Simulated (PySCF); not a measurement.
# C2H10OSi3: what the fields show

Input file:

```
{"job": {"kind": "nmr", "xc": "PBE0", "basis": "pcSseg-1"}, "charge": 0, "multiplicity": 1}
O     -0.725808    -2.023652     1.185853
C      0.045649    -1.088302     1.162801
C      0.015643    -0.088200     0.107933
Si     1.707444    -0.102915    -0.776598
Si    -1.433424    -0.706437    -0.993020
Si    -0.312240     1.617956     0.899482
H      0.805036    -0.974138     1.961364
H      1.706397     0.937253    -1.803399
H      2.771516     0.159625     0.197535
H      1.936155    -1.414433    -1.384394
H     -2.676023    -0.686552    -0.230628
H     -1.544387     0.250564    -2.104434
H     -1.123252    -2.022900    -1.537132
H     -0.328430     2.623444    -0.161339
H      0.745959     1.926174     1.866214
H     -1.597833     1.601458     1.598350
```

Run with:

```sh
OMP_NUM_THREADS=1 python probes_run.py task.json out
```

Geometry: GFN2-xTB.

Method: PySCF, PBE0/pcSseg-1, SCF density, gas phase, non-relativistic.

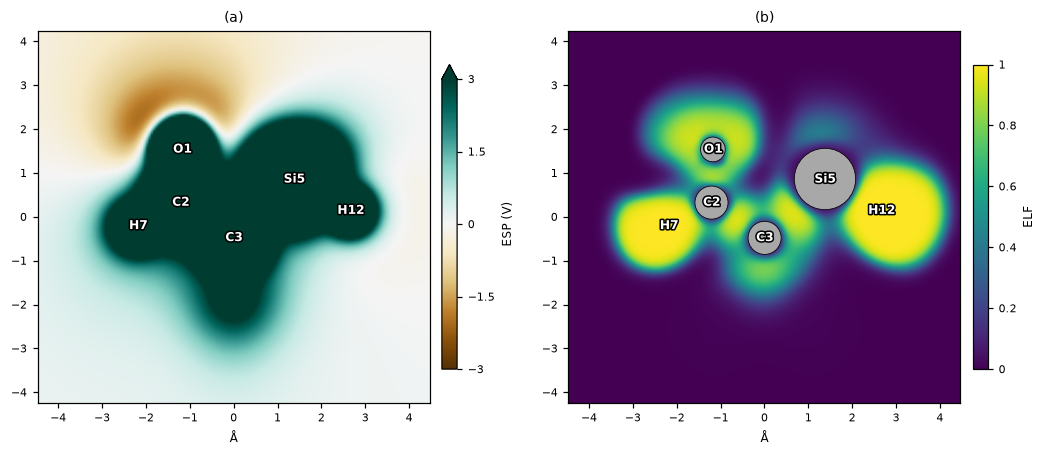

Figure 1. (a) electrostatic potential; (b) electron localisation function on the plane of atoms C3, Si5 and H12. Grey discs cover the atomic cores in the ELF map.

### Read the bonding off the picture.

- Atoms in the plane: O, C, Si and H.
- C–O (1.21 Å): the ELF peaks at about 0.85 between the atoms; a multiple bond.
- C–C (1.45 Å): the ELF peaks at about 0.95 between the atoms (localised, covalent bonding).
- C–Si (1.92 Å): the ELF peaks at about 0.95 between the atoms; localised, covalent bonding.
- C–H (1.11 Å): the ELF climbs to about 1 towards the hydrogen, as it does in any bond to H (an ordinary covalent bond to hydrogen).
- Si–H (1.47 Å): the ELF climbs to about 1 towards the hydrogen.
- The ELF also peaks beside O1, away from the bonds: lone-pair regions.
- In this plane, outside the dense part of the molecule, the potential is most negative (−2.0 V) near O1.

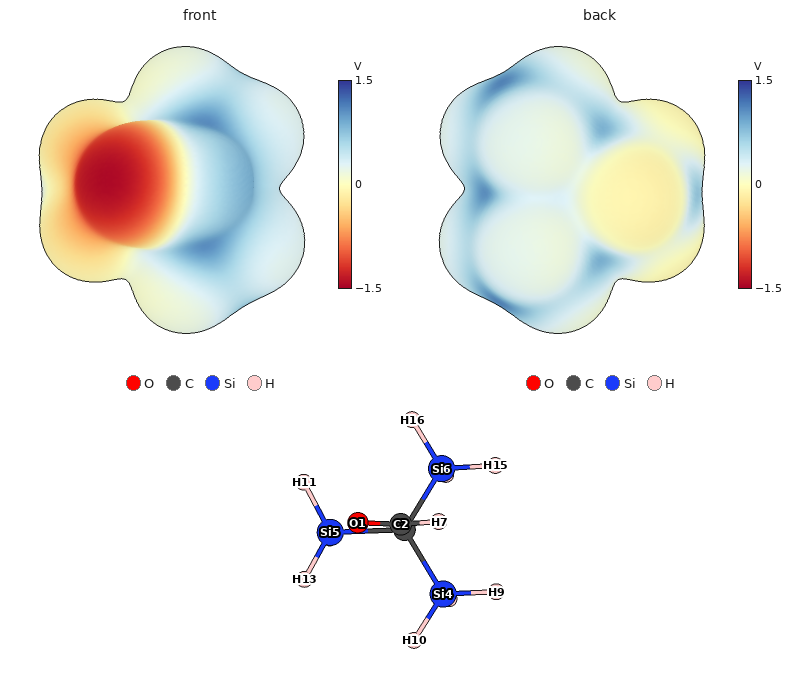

Figure 2. The molecular electrostatic potential painted on the density surface at 0.001 e/bohr³, seen from the front and from behind; the colour scale runs from red (negative) to blue (positive). The bare structure is drawn below in the same view.

### Which sites attract a positive test charge, and which a negative one?

A positive charge is drawn to the negative regions and a negative charge to the positive ones. The most negative region (about −1.4 V) lies over O1, the most positive (about +1.0 V) over Si4 and Si6. O1 is a likely acceptor of a hydrogen bond.

The PBE0/pcSseg-1 NMR shielding run behind this (16 atoms in its input) took 30 s of wall time on one thread of Intel Xeon Platinum 8488C, with a peak memory of 0.81 GiB. The host was shared with other jobs, which can slow a run.
